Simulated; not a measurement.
**CH3Cl2Ga: density, localisation and related maps**

```xyz
7

C    -0.2902    1.1828    1.0226
Cl   -1.5021    1.1180   -0.3544
Cl   -0.4709   -2.1754    1.8533
Ga    0.4277   -0.6103    0.6724
H    -0.8581    1.3067    1.9534
H     1.4405   -1.0224   -0.4232
H     0.3616    2.0476    0.8431
```

Geometry: r2SCAN-D4/def2-SVP.

These are results of an electronic-structure code, isolated molecule in a Gaussian basis; Kohn-Sham density functional theory, functional PBE0, not measurements.

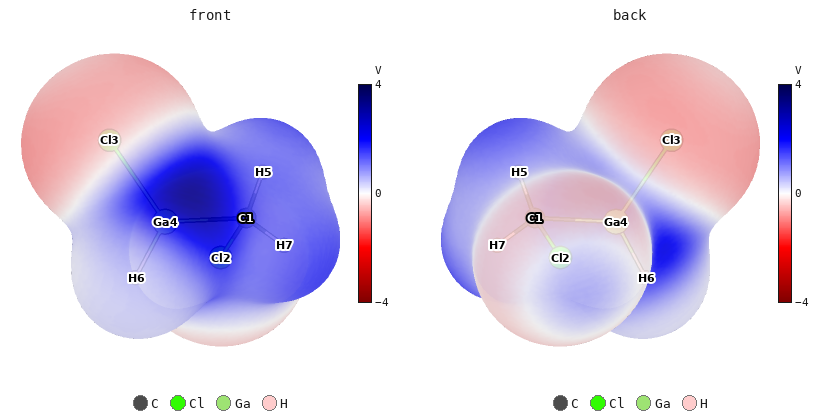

Figure 1. The molecular electrostatic potential painted on the density surface at 0.002 e/bohr³, seen from the front and from behind; the colour scale runs from red (negative) to blue (positive).

### Where is the surface potential most negative and most positive?

The most negative region (about −0.7 V) lies over Cl3, the most positive (about +3.1 V) over Ga4. Cl2 shows a σ-hole: about +0.5 V at the tip opposite its bond, against about 0.0 V on its flanks.

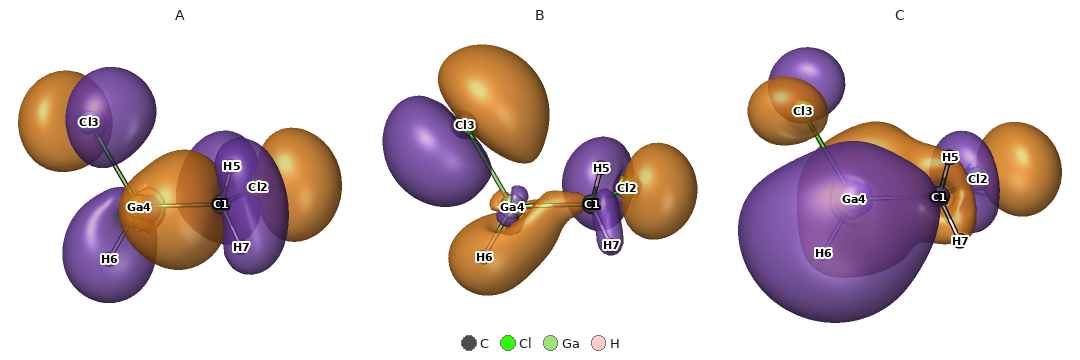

Figure 2. Three frontier orbitals at ±0.06 Å⁻³ᐟ² (orange and purple are the two phases), in no order.

### Order the three orbitals by energy and name them.

B is the HOMO−1 (−8.93 eV). It lies mainly on Cl3 (about 70 %), Cl2 (about 15 %) and Ga4 (about 10 %); largely a lone pair of Cl3. A is the HOMO (−8.08 eV). By Hirshfeld shares it lies mainly on Cl2 (about 30 %), C1 (about 25 %), Cl3 (about 20 %) and Ga4 (about 15 %). C is the LUMO (−1.55 eV). By Hirshfeld shares it lies mainly on Ga4 (about 60 %), Cl2 (about 15 %), C1 (about 10 %) and Cl3 (about 10 %).

### What is the HOMO–LUMO gap?

6.53 eV between the orbital energies.

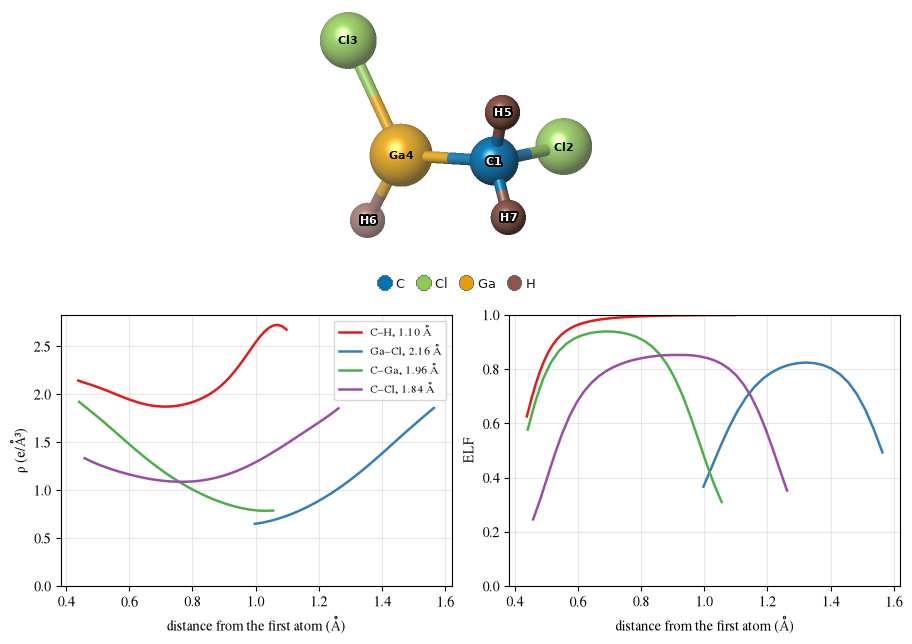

Figure 3. Electron density and ELF along straight lines between neighbouring atoms. The curves leave out the atomic cores. The structure is drawn too.

### What can be read from the curves?

C–H (1.10 Å): ρ is about 2 e/Å³ halfway; the ELF climbs to about 1 towards the hydrogen, as it does in any bond to H (an ordinary covalent bond to hydrogen).
Ga–Cl (2.16 Å): ρ at the midpoint is about 0.71 e/Å³; the ELF peaks at about 0.80 in the valence shell of Cl, 0.8 Å from its nucleus, and is about 0.60 at the midpoint.
C–Ga (1.96 Å): ρ is about 0.8 e/Å³ halfway; the ELF peaks at about 0.95 in the valence shell of C, 0.7 Å from its nucleus, and is about 0.55 at the midpoint.
C–Cl (1.84 Å): the density is about 1.2 e/Å³ at the midpoint; the ELF peaks at about 0.85 between the atoms; a covalent bond.

Timing: the run behind this (7 atoms in its input) took 14 s (wall time) on one thread of Intel Xeon at 2.7 GHz. The command was `dft run input.yaml --threads 1 --pin off --max-ram 2610MiB --events-out events.jsonl --progress --plain --runs-dir runs`. The host was shared, and the program was a development build.
